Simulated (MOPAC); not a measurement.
## Geometry relaxation of GeBrCl

GeBrCl, computed with PM6-D3, closed shell, dispersion D3 (MOPAC 23.2.5).

The atoms were displaced at random from an optimised geometry.

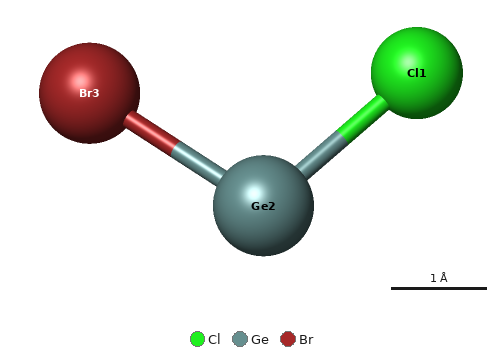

*The structure as given in the input (ball-and-stick view, seen at a tilt; atoms are numbered from 1 in the order of the input). Sticks mark near contacts.*

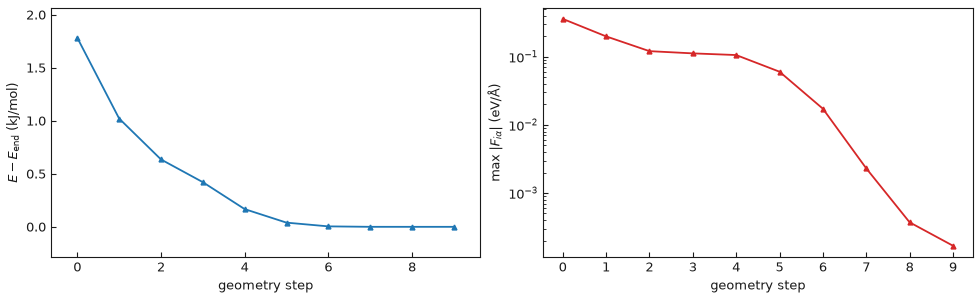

*Progress of the relaxation, step by step (steps are counted from 0).*

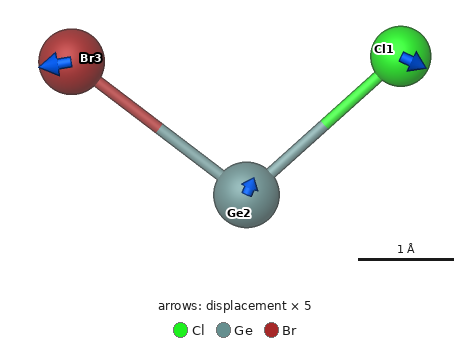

*The starting structure with the displacements as blue arrows, magnified 5 times (ball-and-stick view, seen on its broad side). The two geometries are laid on each other by the best rigid fit.*

The atom that moves furthest after the best rigid fit is Br3 (0.073 Å). By element the largest moves are Br 0.073 Å, Cl 0.061 Å, Ge 0.042 Å. Among the contacts that change: Ge2–Br3 2.317 → 2.358 Å, Cl1–Ge2 2.188 → 2.175 Å. Among the angles that change: Cl1–Ge2–Br3 100.5° → 104.8°. Over 9 geometry steps the energy falls by 1.78 kJ/mol. The largest force component goes from 0.36 to 0.00017 eV/Å. (Atoms are counted from 1 in the order of the input.)

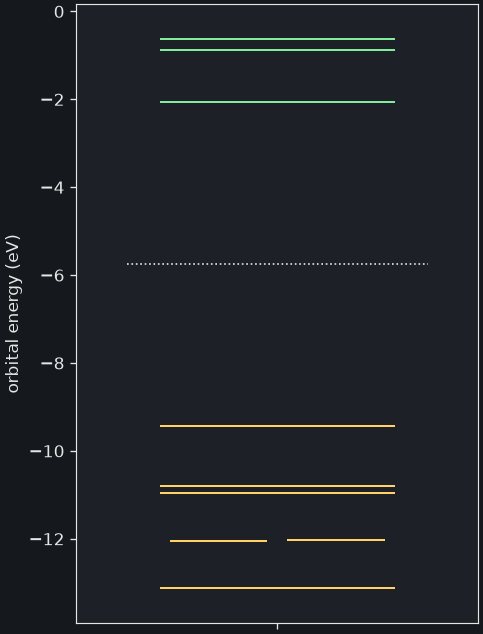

*Orbital energies near the frontier; the dotted line parts filled from empty levels, and levels within 0.02 eV of each other stand side by side.*

Highest filled −9.44 eV, lowest empty −2.05 eV, 7.39 eV apart.

The input that produced these results follows, with the program's output.

**Input (mol.mop)**
```
PM6-D3 BONDS EF GNORM=0.01 CYCLES=300 SINGLET DISP GRADIENTS AUX(PRECISION=6) T=10M THREADS=1
BrClGe, PM6-D3

Cl 0.425375 1 1.659137 1 0.404691 1
Ge -0.847140 1 0.092600 1 -0.440373 1
Br 0.414031 1 -1.787692 1 0.050131 1
```

Run as:
```bash
mopac mol.mop
```

**Log**
```
MOPAC v23.2.5
PM6-D3 CALCULATION RESULTS

 *  PM6-D3     - CORRECT DISPERSION USING D3 METHOD
 *  SINGLET    - SPIN STATE DEFINED AS A SINGLET
 *  EF         - USE EF ROUTINE FOR MINIMUM SEARCH
 *  THREADS=1  - MULTI-THREADING NOT USED
 *  CYCLES=    - DO A MAXIMUM OF 300 STEPS
 *  GNORM      - EXIT WHEN GRADIENT NORM DROPS BELOW 0.010
 *  AUX        - OUTPUT AUXILIARY INFORMATION
 *  GRADIENTS  - ALL GRADIENTS TO BE PRINTED
 *  DISP       - PRINT DISPERSION AND HYDROGEN BOND ENERGIES
 *  BONDS      - FINAL BOND-ORDER MATRIX TO BE PRINTED
PM6-D3 BONDS EF GNORM=0.01 CYCLES=300 SINGLET DISP GRADIENTS AUX(PRECISION=6) T=10M THREADS=1
 BrClGe, PM6-D3

   ATOM   CHEMICAL          X               Y               Z
  NUMBER   SYMBOL      (ANGSTROMS)     (ANGSTROMS)     (ANGSTROMS)

     1      Cl          0.42537500  *   1.65913700  *   0.40469100  *
     2      Ge         -0.84714000  *   0.09260000  *  -0.44037300  *
     3      Br          0.41403100  *  -1.78769200  *   0.05013100  *

          CARTESIAN COORDINATES

    NO.       ATOM           X           Y           Z

     1        Cl          0.4254      1.6591      0.4047
     2        Ge         -0.8471      0.0926     -0.4404
     3        Br          0.4140     -1.7877      0.0501

           Empirical Formula: Cl Ge Br  =     3 atoms

      MOLECULAR POINT GROUP   :   Cs

 SINGLET STATE CALCULATION

      RHF CALCULATION, NO. OF DOUBLY OCCUPIED LEVELS = 9

          Geometry optimization using EF

          DIAGONAL MATRIX USED AS START HESSIAN

 CYCLE:     1 TIME:   0.008 TIME LEFT: 10.00M  GRAD.:    12.082 HEAT: -23.73896
 CYCLE:     2 TIME:   0.000 TIME LEFT: 10.00M  GRAD.:     6.038 HEAT: -23.92103
 CYCLE:     3 TIME:   0.000 TIME LEFT: 10.00M  GRAD.:     4.544 HEAT: -24.01326
 CYCLE:     4 TIME:   0.000 TIME LEFT: 10.00M  GRAD.:     4.794 HEAT: -24.06448
 CYCLE:     5 TIME:   0.008 TIME LEFT: 10.00M  GRAD.:     4.305 HEAT: -24.12520
 CYCLE:     6 TIME:   0.000 TIME LEFT: 10.00M  GRAD.:     2.484 HEAT: -24.15573
 CYCLE:     7 TIME:   0.000 TIME LEFT: 10.00M  GRAD.:     0.618 HEAT: -24.16414
 CYCLE:     8 TIME:   0.000 TIME LEFT: 10.00M  GRAD.:     0.074 HEAT: -24.16515
 CYCLE:     9 TIME:   0.008 TIME LEFT: 10.00M  GRAD.:     0.016 HEAT: -24.16516
 CYCLE:    10 TIME:   0.000 TIME LEFT: 10.00M  GRAD.:     0.006 HEAT: -24.16516

     GRADIENT =  0.00551 IS LESS THAN CUTOFF =  0.01000

 -------------------------------------------------------------------------------
 PM6-D3 BONDS EF GNORM=0.01 CYCLES=300 SINGLET DISP GRADIENTS AUX(PRECISION=6) T=10M THREADS=1
 BrClGe, PM6-D3

     GEOMETRY OPTIMISED USING EIGENVECTOR FOLLOWING (EF).
     SCF FIELD WAS ACHIEVED

                              PM6-D3 CALCULATION

          FINAL HEAT OF FORMATION =        -24.16516 KCAL/MOL =    -101.10705 KJ/MOL

          TOTAL ENERGY            =     -13003.10890 KCAL/MOL = ELECTRONIC ENERGY + CORE-CORE REPULSION
          ENERGY OF ATOMS         =      12979.41375 KCAL/MOL
                              SUM =        -23.69515 KCAL/MOL
          DISPERSION ENERGY       =         -0.47001 KCAL/MOL
                              SUM =        -24.16516 KCAL/MOL = FINAL HEAT OF FORMATION

          TOTAL ENERGY            =       -563.86817 EV
          ELECTRONIC ENERGY       =      -1032.47747 EV
          CORE-CORE REPULSION     =        468.60930 EV
          COSMO AREA              =        120.25 SQUARE ANGSTROMS
          COSMO VOLUME            =        111.31 CUBIC ANGSTROMS

          GRADIENT NORM           =          0.00551          =       0.00318 PER ATOM
          IONIZATION POTENTIAL    =          9.443788 EV
          HOMO LUMO ENERGIES (EV) =         -9.444 -2.054
          NO. OF FILLED LEVELS    =          9
          MOLECULAR WEIGHT        =        187.9470         POINT GROUP:  Cs

          MOLECULAR DIMENSIONS (Angstroms)

            Atom       Atom       Distance
           Br     3   Cl     1     3.59225
           Ge     2   Br     3     1.38057
           Br     3   Ge     2     0.00000

          SCF CALCULATIONS        =         11

          WALL-CLOCK TIME         =      0.031 SECONDS
          COMPUTATION TIME        =      0.021 SECONDS

       FINAL  POINT  AND  DERIVATIVES

   PARAMETER     ATOM    TYPE            VALUE        GRADIENT
      1          1 Cl    CARTESIAN X     0.391606     -0.002730  KCAL/ANGSTROM
      2          1 Cl    CARTESIAN Y     1.725388      0.000544  KCAL/ANGSTROM
      3          1 Cl    CARTESIAN Z     0.393165     -0.000345  KCAL/ANGSTROM
      4          2 Ge    CARTESIAN X    -0.817096     -0.001151  KCAL/ANGSTROM
      5          2 Ge    CARTESIAN Y     0.111124     -0.001988  KCAL/ANGSTROM
      6          2 Ge    CARTESIAN Z    -0.422288      0.000105  KCAL/ANGSTROM
      7          3 Br    CARTESIAN X     0.407889      0.003881  KCAL/ANGSTROM
      8          3 Br    CARTESIAN Y    -1.849478      0.001444  KCAL/ANGSTROM
      9          3 Br    CARTESIAN Z     0.040571      0.000240  KCAL/ANGSTROM

   ATOM   CHEMICAL          X               Y               Z
  NUMBER   SYMBOL      (ANGSTROMS)     (ANGSTROMS)     (ANGSTROMS)

     1      Cl          0.39160556  *   1.72538832  *   0.39316488  *
     2      Ge         -0.81709646  *   0.11112388  *  -0.42228765  *
     3      Br          0.40788944  *  -1.84947804  *   0.04057083  *

                             CARTESIAN COORDINATES

   1   Cl        0.391605564     1.725388325     0.393164882
   2   Ge       -0.817096460     0.111123882    -0.422287650
   3   Br        0.407889436    -1.849478041     0.040570828

           Empirical Formula: Cl Ge Br  =     3 atoms

      MOLECULAR POINT GROUP   :   Cs

                  EIGENVALUES
 -27.70194 -26.78094 -17.42405 -13.11952 -12.04467 -12.03512 -10.95400 -10.79569
  -9.44379  -2.05396  -0.88603  -0.63335  90.62230  90.71320  90.80452  91.39946
  91.40369 114.86459 114.90118 114.96494 115.28067 115.28935

              NET ATOMIC CHARGES AND DIPOLE CONTRIBUTIONS

  ATOM NO.   TYPE          CHARGE      No. of ELECS.   s-Pop       p-Pop       d-Pop
    1         Cl          -0.355127        7.3551     1.99690     5.35511     0.00312
    2         Ge           0.714024        3.2860     1.84223     1.44375
    3         Br          -0.358897        7.3589     1.98309     5.37210     0.00371
 DIPOLE           X         Y         Z       TOTAL
 POINT-CHG.    -4.173     0.626    -2.189     4.754
 HYBRID         2.158    -0.235     1.141     2.452
 SUM           -2.015     0.392    -1.048     2.305

          ATOMIC ORBITAL ELECTRON POPULATIONS

     Atom    s        px        py        pz      x^2-y^2     xz        z^2       yz        xy
    1 Cl   1.99690   1.81412   1.68955   1.85144   0.00043   0.00040   0.00030   0.00066   0.00132
    2 Ge   1.84223   0.60830   0.52057   0.31487
    3 Br   1.98309   1.84196   1.62459   1.90554   0.00077   0.00019   0.00060   0.00045   0.00170

          BONDING CONTRIBUTION OF EACH M.O.

  0.1291  0.0620  0.7581  1.3067  0.4757  0.2252  0.2437  0.1992  0.5916 -0.7187
 -1.6066 -1.6433 -0.0092 -0.0003 -0.0012 -0.0000 -0.0001 -0.0004 -0.0091 -0.0020
 -0.0000 -0.0002

            (VALENCIES)   BOND ORDERS

     1 Cl     (1.027)     2 Ge 0.980     3 Br 0.047

     2 Ge     (1.949)     1 Cl 0.980     3 Br 0.968

     3 Br     (1.015)     2 Ge 0.968     1 Cl 0.047

 *                    *
 * JOB ENDED NORMALLY *
 *                    *

 TOTAL JOB TIME:             0.04 SECONDS

 == MOPAC DONE ==
```

**Trajectory as extended XYZ (Å, eV, eV/Å), 10 frames, from step=0 to step=9**
```
3
Properties=species:S:1:pos:R:3:forces:R:3 step=0 energy=-1.02942
Cl    0.4254    1.6591    0.4047   -0.1359   0.0384  -0.0695
Ge   -0.8471    0.0926   -0.4404    0.0329   0.3232   0.0504
Br    0.4140   -1.7877    0.0501    0.1030  -0.3616   0.0191
3
Properties=species:S:1:pos:R:3:forces:R:3 step=1 energy=-1.03731
Cl    0.4188    1.6623    0.4015   -0.0586   0.1159  -0.0199
Ge   -0.8473    0.1054   -0.4392    0.0512   0.0841   0.0361
Br    0.4186   -1.8020    0.0511    0.0073  -0.2000  -0.0162
3
Properties=species:S:1:pos:R:3:forces:R:3 step=2 energy=-1.04131
Cl    0.4126    1.6741    0.3993   -0.0267   0.1212  -0.0022
Ge   -0.8456    0.1147   -0.4373    0.0914  -0.0659   0.0426
Br    0.4211   -1.8187    0.0508   -0.0647  -0.0554  -0.0404
3
Properties=species:S:1:pos:R:3:forces:R:3 step=3 energy=-1.04353
Cl    0.4077    1.6881    0.3981   -0.0260   0.0850  -0.0055
Ge   -0.8414    0.1176   -0.4347    0.1125  -0.1016   0.0504
Br    0.4203   -1.8308    0.0492   -0.0865   0.0165  -0.0449
3
Properties=species:S:1:pos:R:3:forces:R:3 step=4 energy=-1.04617
Cl    0.3996    1.7111    0.3960   -0.0280   0.0174  -0.0134
Ge   -0.8312    0.1176   -0.4292    0.1063  -0.0875   0.0485
Br    0.4160   -1.8461    0.0453   -0.0783   0.0702  -0.0351
3
Properties=species:S:1:pos:R:3:forces:R:3 step=5 energy=-1.04749
Cl    0.3937    1.7247    0.3942   -0.0201  -0.0167  -0.0126
Ge   -0.8218    0.1144   -0.4245    0.0605  -0.0377   0.0288
Br    0.4110   -1.8522    0.0420   -0.0404   0.0544  -0.0162
3
Properties=species:S:1:pos:R:3:forces:R:3 step=6 energy=-1.04786
Cl    0.3903    1.7286    0.3928    0.0001  -0.0104  -0.0010
Ge   -0.8149    0.1101   -0.4212   -0.0106   0.0173  -0.0040
Br    0.4066   -1.8507    0.0398    0.0105  -0.0069   0.0050
3
Properties=species:S:1:pos:R:3:forces:R:3 step=7 energy=-1.04790
Cl    0.3915    1.7258    0.3932   -0.0008  -0.0023  -0.0007
Ge   -0.8170    0.1111   -0.4222    0.0009   0.0014   0.0006
Br    0.4078   -1.8498    0.0405   -0.0001   0.0009   0.0001
3
Properties=species:S:1:pos:R:3:forces:R:3 step=8 energy=-1.04790
Cl    0.3916    1.7254    0.3932   -0.0001  -0.0004  -0.0001
Ge   -0.8171    0.1111   -0.4223    0.0004   0.0002   0.0002
Br    0.4079   -1.8495    0.0406   -0.0003   0.0002   0.0000
3
Properties=species:S:1:pos:R:3:forces:R:3 step=9 energy=-1.04790
Cl    0.3916    1.7254    0.3932    0.0001   0.0000   0.0000
Ge   -0.8171    0.1111   -0.4223    0.0001   0.0001   0.0000
Br    0.4079   -1.8495    0.0406   -0.0002  -0.0001   0.0000
```

**Key numbers**

| quantity | value |
| --- | --- |
| outcome | converged |
| total energy | −20.721773 hartree |
| dispersion energy | −0.000749 hartree |
| heat of formation | −24.17 kcal/mol |
| basis functions | 22 |
| largest force | 0.000 eV/Å |
| HOMO | −9.44 eV |
| LUMO | −2.05 eV |
| dipole moment | 2.31 D |
| hardware | 1 thread of Arm Neoverse V2, 24 GiB of memory available, shared host |
| peak memory | 0.09 GiB |

**Remarks**

MOPAC's energies along a path are heats of formation.
